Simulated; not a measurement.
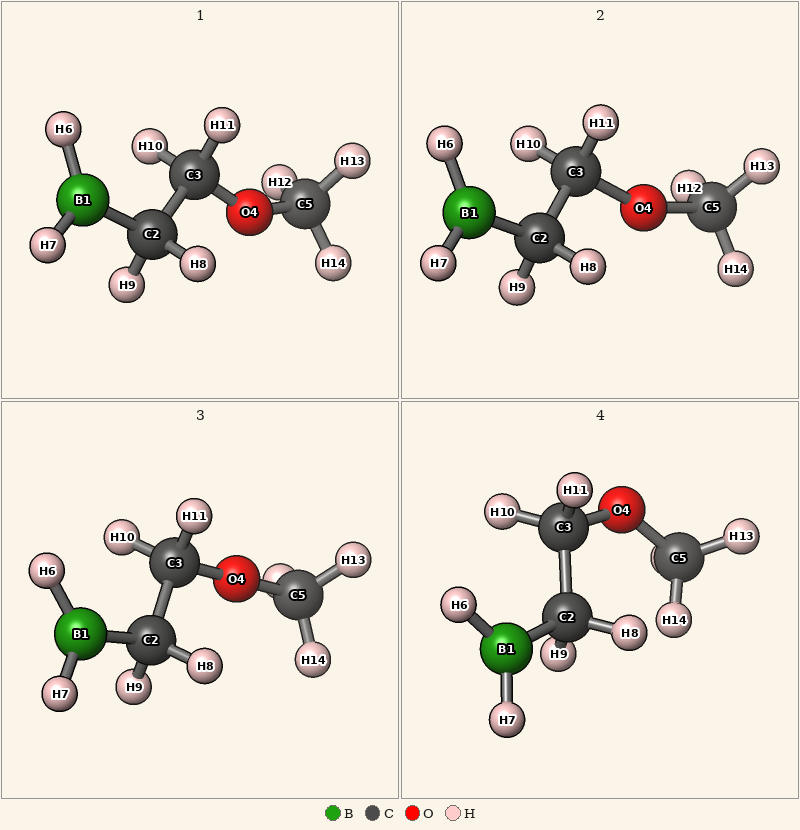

C3H9BO, SMILES BCCOC. 
- The first coordinate is: angle C3–O4–C5 (carried through 180); the second: change of the bonds O4–C3, O4–C5, all alike.
- Nothing is relaxed (all other coordinates rigid).
- Grid: 15 × 15 points.
- Points are written as (first, second).
- Energies: kcal/mol, counted from the lowest grid point.
- All numbers below come from RHF/def2-SVP.

The numbered pictures are structures from this grid.

**Rank them by energy, lowest first.**

4, at (227.2°, 0.014 Å): 14 kcal/mol; 1, at (144.6°, −0.097 Å): 22 kcal/mol; 3, at (180.0°, −0.014 Å): 33 kcal/mol; 2, at (156.4°, 0.153 Å): 42 kcal/mol.

The map, with the structures marked:

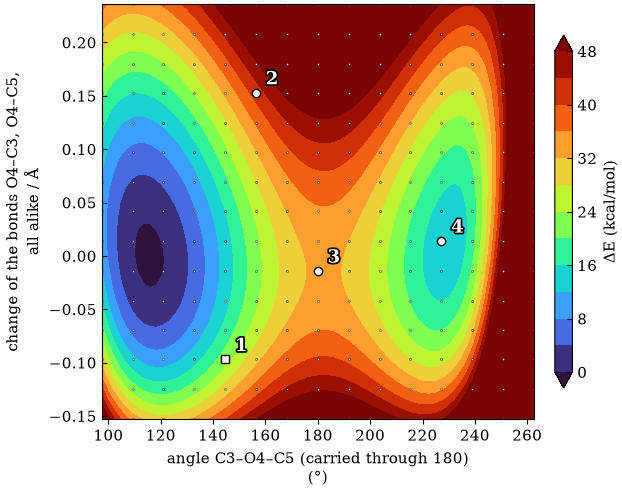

The picture shows filled contours, dots at the grid points, one colour for all values above the top of the scale. Between grid points the surface is interpolated.

A run of the calculation behind this (14 atoms in its input) took 16 min of wall time on one thread of Intel Xeon Platinum 8259CL (Skylake/Cascade Lake). The host was shared, so the time is rough. The program was a development build.
